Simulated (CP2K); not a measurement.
**C2H5BClF (SMILES BC(F)CCl): PM6**

Aim: the energy change on altering one bond length of C2H5BClF at PM6, from 2 runs. 

The calculation is run with CP2K 2026.2.

3 further runs of the same task are left out: 2 that didn't finish, 1 set aside as unsound or not needed.

## Step 1: Starting point

C2H5BClF: 10 atoms, total charge 0, spin state singlet. As SMILES, `BC(F)CCl`. The coordinates come from a PBE0-D4/def2-TZVP relaxation. This is one conformer, not always the lowest.

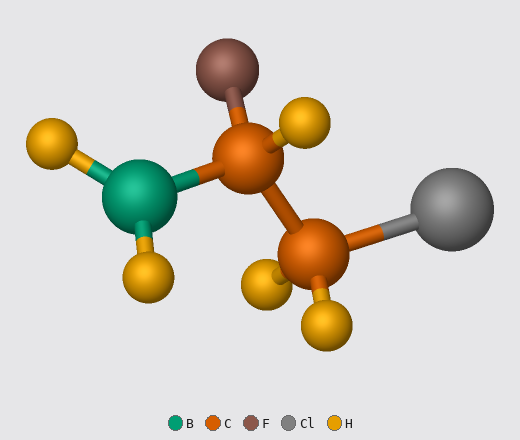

Viewed from a chosen angle; boron teal, carbon orange, fluorine brown, chlorine grey, hydrogen amber.

## Step 2: The energy at PM6

The input, molecule.xyz:

```xyz
10

B     -1.309200    -0.711700    -0.281200
C      0.178900    -0.496800     0.126500
F      0.520300    -1.080300     1.336000
C      0.655300     0.934900     0.100000
Cl     2.428700     1.067800     0.206300
H     -2.010300    -1.450800     0.336900
H     -1.707400    -0.172300    -1.270600
H      0.728500    -1.046200    -0.665100
H      0.248500     1.491800     0.943700
H      0.349800     1.412800    -0.829700
```

The input, mol.inp:

```
&GLOBAL
    PROJECT_NAME mol
    RUN_TYPE ENERGY
    PRINT_LEVEL MEDIUM
&END GLOBAL

&FORCE_EVAL
    METHOD QUICKSTEP
    &DFT
        &QS
            METHOD PM6
            EPS_DEFAULT 1.0E-10
            &SE
                &COULOMB
                    CUTOFF [angstrom] 50
                    RC_RANGE [angstrom] 0
                &END COULOMB
                &EXCHANGE
                    CUTOFF [angstrom] 50
                    RC_RANGE [angstrom] 0
                &END EXCHANGE
            &END SE
        &END QS
        &POISSON
            PERIODIC NONE
            POISSON_SOLVER ANALYTIC
        &END POISSON
        &SCF
            SCF_GUESS ATOMIC
            EPS_SCF 1.0E-07
            MAX_SCF 150
            ADDED_MOS 4
            &DIAGONALIZATION
                ALGORITHM STANDARD
            &END DIAGONALIZATION
            &MIXING
                METHOD DIRECT_P_MIXING
                ALPHA 0.4
            &END MIXING
        &END SCF
        ! extra output
        &PRINT
            &MOMENTS
                PERIODIC F
                REFERENCE COM
                MAX_MOMENT 1
            &END MOMENTS
            &MO ON
                ENERGIES T
                OCCUPATION_NUMBERS T
                NDIGITS 6
                &EACH
                    QS_SCF 0
                &END EACH
                ADD_LAST NUMERIC
            &END MO
            &HIRSHFELD OFF
            &END HIRSHFELD
        &END PRINT
    &END DFT
    &SUBSYS
        ! box in angstrom
        &CELL
            ABC 16.4 14.9 14.6
            PERIODIC NONE
        &END CELL
        &TOPOLOGY
            COORD_FILE_NAME molecule.xyz
            COORD_FILE_FORMAT XYZ
            &CENTER_COORDINATES
            &END CENTER_COORDINATES
        &END TOPOLOGY
    &END SUBSYS
&END FORCE_EVAL
```

Command:

```bash
$ OMP_NUM_THREADS=1 cp2k.psmp -i mol.inp -o mol.out
```

What it wrote:

```text
CP2K| version string:                                       CP2K version 2026.2
[...]
 GLOBAL| Method name                                                        CP2K
[...]
 GLOBAL| Run type                                                         ENERGY
[...]
                             - Atoms:                                         10
[...]
                             - Spherical basis functions:                     30
[...]
 Number of electrons:                                                         30
[...]
     1 P_Mix/Diag. 0.40E+00    0.0     0.77859029       -34.3472301254 -3.43E+01
[...]
    21 DIIS/Diag.  0.83E-07    0.0     0.00000008       -40.1789899861 -5.68E-14
  *** SCF run converged in    21 steps ***
  Core-core repulsion energy [eV]:                           2123.14604966237084
  Core Hamiltonian energy [eV]:                             -1759.32433514523291
  Two-electron integral energy [eV]:                        -2914.29526799344922
  Electronic energy [eV]:                                   -3216.47196914195729
  Total energy [eV]:                                        -1093.32591947958667
  Atomic reference energy [eV]:                              1091.32013989857546
  Heat of formation [kcal/mol]:                               -46.25437963288228
[...]
 SE_DIPOLE| Moment [Debye]          2.14685887      -0.40429495       1.73296760
 SE_DIPOLE| Derivative [a.u.]       0.00000000       0.00000000       0.00000000
 ENERGY| Total FORCE_EVAL ( QS ) energy [hartree]            -40.178989986066490
[...]
```

Wall time 0.22 s (1 thread of Arm Neoverse V2, shared host).

## Step 3: The distorted shape

The input, molecule.xyz:

```xyz
10

B     -1.391646    -0.629284    -0.162451
C      0.096454    -0.414384     0.245249
F      0.437854    -0.997884     1.454749
C      0.572854     1.017316     0.218749
Cl     2.346254     1.150216     0.325049
H     -2.092746    -1.368384     0.455649
H     -1.789846    -0.089884    -1.151851
H      0.728500    -1.046200    -0.665100
H      0.166054     1.574216     1.062449
H      0.267354     1.495216    -0.710951
```

The input, calc.inp:

```
&GLOBAL
    PROJECT calc
    RUN_TYPE ENERGY
    PRINT_LEVEL MEDIUM
&END GLOBAL
&FORCE_EVAL
    METHOD QUICKSTEP
    &DFT
        # Quickstep
        &QS
            METHOD PM6
            EPS_DEFAULT 1.0E-10
            &SE
                &COULOMB
                    CUTOFF [angstrom] 50
                    RC_RANGE [angstrom] 0
                &END COULOMB
                &EXCHANGE
                    CUTOFF [angstrom] 50
                    RC_RANGE [angstrom] 0
                &END EXCHANGE
            &END SE
        &END QS
        # cluster boundary conditions
        &POISSON
            PERIODIC NONE
            POISSON_SOLVER ANALYTIC
        &END POISSON
        &SCF
            SCF_GUESS ATOMIC
            EPS_SCF 1.0E-07
            MAX_SCF 150
            ADDED_MOS 4
            &DIAGONALIZATION
                ALGORITHM STANDARD
            &END DIAGONALIZATION
            &MIXING
                METHOD DIRECT_P_MIXING
                ALPHA 0.4
            &END MIXING
        &END SCF
        &PRINT
            &MOMENTS
                PERIODIC F
                REFERENCE COM
                MAX_MOMENT 1
            &END MOMENTS
            &MO ON
                ENERGIES T
                OCCUPATION_NUMBERS T
                NDIGITS 6
                &EACH
                    QS_SCF 0
                &END EACH
                ADD_LAST NUMERIC
            &END MO
            &HIRSHFELD OFF
            &END HIRSHFELD
        &END PRINT
    &END DFT
    &SUBSYS
        &CELL
            ABC 16.4 14.9 14.6
            PERIODIC NONE
        &END CELL
        &TOPOLOGY
            COORD_FILE_NAME molecule.xyz
            COORD_FILE_FORMAT XYZ
            &CENTER_COORDINATES
            &END CENTER_COORDINATES
        &END TOPOLOGY
    &END SUBSYS
&END FORCE_EVAL
```

Command:

```bash
$ OMP_NUM_THREADS=1 cp2k.psmp -i calc.inp -o calc.out
```

What it wrote:

```text
CP2K| version string:                                       CP2K version 2026.2
[...]
 GLOBAL| Method name                                                        CP2K
[...]
 GLOBAL| Run type                                                         ENERGY
[...]
                             - Atoms:                                         10
[...]
                             - Spherical basis functions:                     30
[...]
 Number of electrons:                                                         30
[...]
     1 P_Mix/Diag. 0.40E+00    0.0     0.77790924       -34.4196233260 -3.44E+01
[...]
    21 DIIS/Diag.  0.69E-07    0.0     0.00000007       -40.1713199778  6.39E-14
  *** SCF run converged in    21 steps ***
  Core-core repulsion energy [eV]:                           2113.28074414569983
  Core Hamiltonian energy [eV]:                             -1758.23022631111621
  Two-electron integral energy [eV]:                        -2896.33545155277170
  Electronic energy [eV]:                                   -3206.39795208750229
  Total energy [eV]:                                        -1093.11720794180223
  Atomic reference energy [eV]:                              1091.32013989857546
  Heat of formation [kcal/mol]:                               -41.44137685139886
[...]
 SE_DIPOLE| Moment [Debye]          2.01885833      -0.31374766       1.85492328
 SE_DIPOLE| Derivative [a.u.]       0.00000000       0.00000000       0.00000000
 ENERGY| Total FORCE_EVAL ( QS ) energy [hartree]            -40.171319977849166
[...]
```

Run time: 0.22 s. Hardware: 1 thread of Arm Neoverse V2, shared host.

## Step 4: Summary of results

At PM6:

```
                                                         quantity           value
                                        first shape: total energy    -40.17899 Eh
                                       first shape: dipole moment          2.79 D
                                         first shape: HOMO energy       -10.77 eV
                                         first shape: LUMO energy        -0.76 eV
                                       first shape: HOMO–LUMO gap        10.01 eV
                                   first shape: heat of formation  -46.3 kcal/mol
                                    distorted shape: total energy    -40.17132 Eh
                                   distorted shape: dipole moment          2.76 D
                                     distorted shape: HOMO energy       -10.75 eV
                                     distorted shape: LUMO energy        -0.73 eV
                                   distorted shape: HOMO–LUMO gap        10.02 eV
                               distorted shape: heat of formation  -41.4 kcal/mol
energy change with the C2–H8 bond stretched from 1.109 to 1.276 Å        0.209 eV
```

**Reading.** With the C2–H8 bond stretched from 1.109 to 1.276 Å the energy rises by 0.21 eV (4.8 kcal/mol). The first shape isn't relaxed at this level, so the change isn't measured from a minimum.
